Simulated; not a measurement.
# GeF2 monolayer (1T): optical mode 4 A2u against strain, fitted and tested on a withheld row

System: GeF2 monolayer (1T), 1 Ge and 2 F in the cell. From the study “GeF2 monolayer (1T) under biaxial strain in the plane of the sheet”.

Method: DFT PBE, scalar-relativistic, plane waves, PAW; PAW set soft_1. Settings shared by all rows: cutoff 420 eV, 9×9×1 k-mesh. These are harmonic frequencies at zero temperature: anharmonic shifts, linewidths and thermal expansion are left out. The starting cell was built on a prototype and not taken from a measurement. Only the zone centre was solved, so an instability at another wavevector cannot show here. In a sheet the LO-TO splitting vanishes at the zone centre, so no such term is missing here.

Optical modes are counted from below at rest and tracked from member to member by their patterns, and modes that stay within 0.3 cm⁻¹ of each other stand once; labels, where given, are those at rest; imaginary frequencies occur in the series; the cell is clamped and the atoms are relaxed.

Computed values, one withheld:

```
strain (%)  optical mode 4 A2u (cm⁻¹)
        -3                     315.16
        -2                     304.34
        -1                     293.91
         0                     283.93
         1                     274.45
         2                          ?
         3                     257.23
         4                     249.54
         5                     242.50
```

What optical mode 4 A2u should the row at strain = 2 % hold? Fit a suitable law to the other rows.

**Law.** A mode that keeps its pattern shifts smoothly with strain, linearly at first; a cubic holds the slope and its change. In symbols, ω = c0 + c1 x + c2 x² + c3 x³, x in %, with optical mode 4 A2u in cm⁻¹.

**Fit.** Least squares on 8 rows gives c0 = 283.934, c1 = -9.7229, c2 = 0.25136 and c3 = 0.0072451.

```
strain (%)  computed      fit  computed − fit
        -3    315.16  315.169          -0.009
        -2    304.34  304.327           0.013
        -1    293.91  293.901           0.009
         0    283.93  283.934          -0.004
         1    274.45  274.470          -0.020
         3    257.23  257.223           0.007
         4    249.54  249.528           0.012
         5    242.50  242.509          -0.009
```

At zero strain the mode shifts by -9.72 cm⁻¹, or -3.42 %, for each percent of strain.

**Prediction.** At strain = 2 % the law predicts 265.552 cm⁻¹. The computed value is 265.54 cm⁻¹, 0.012 below the prediction (under 0.1 % of it). The row lies between fitted rows, so this is an interpolation. The miss is about equal to the rms residual of the fit, 0.011.

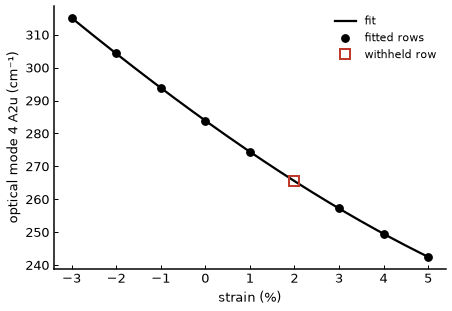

The rows, the fitted law and the withheld row.

Wall times in the study that this comes from, which may hold more runs than are used here (PBE, GeF2, 3 atoms, k-mesh 9×9×1, cutoff 420 eV), all on 4 threads of Arm Neoverse V1, shared host:

| run | runs | wall time |
| --- | --- | --- |
| cell relaxation | 3 | 3 to 13 s each |
| DFPT phonons | 9 | 22 to 31 s each |
| relaxation of atoms | 8 | 3.9 to 5.2 s each |

[Logs are printed without paths, hosts, clocks, repeated set-up lines and the standing remarks that a program may print on its own settings, such as how far it seeks lower states.]

[Hosts, paths, dates, database ids (printed as entryN), source tags and the programs' standing remarks are cut or masked in the printed files.]
